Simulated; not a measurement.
# Layer-resolved density of states of three layers of 1T-BiTeI

The density of states of three layers of 1T-BiTeI, projected onto the atoms of each layer (r²SCAN-D4, 12 × 12 k-points in the plane). Symbols along the top name the layers, the dashed line is the valence edge. The brightest or darkest 1 % of values share one colour.

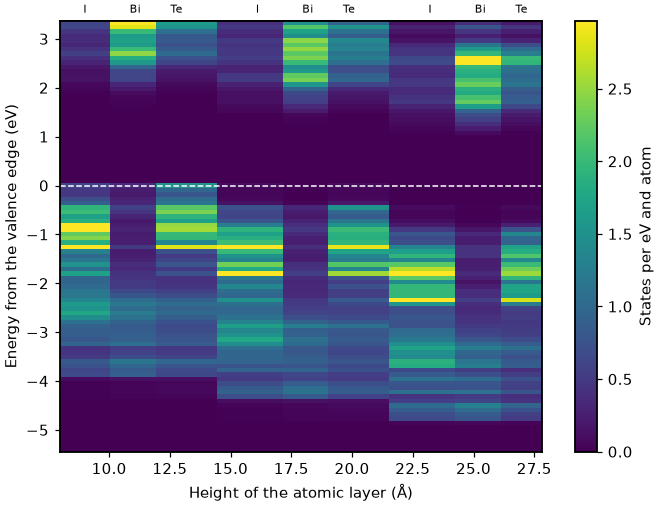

On this mesh of k-points the gap is 0.99 eV, and no layer has states in it. In the top 1 eV of the valence band the Te layer at 12.8 Å has the most states per atom (1.72 per eV), in the lowest 1 eV of the conduction band the Bi layer at 25.3 Å (1.05). Only some of the empty bands were computed, so the map stops below the last of them and may lack states near its top. Spin–orbit coupling is left out. The sheet is a model: the run doesn't tell whether it can be made.

Measured cost: 82 s on 8 threads of AMD EPYC 7B13 (Zen 3), shared host (SCF, bands and DOS, r2SCAN-D4, BiTeI, 9 atoms, k-mesh 12×12×1, cutoff 500 eV).
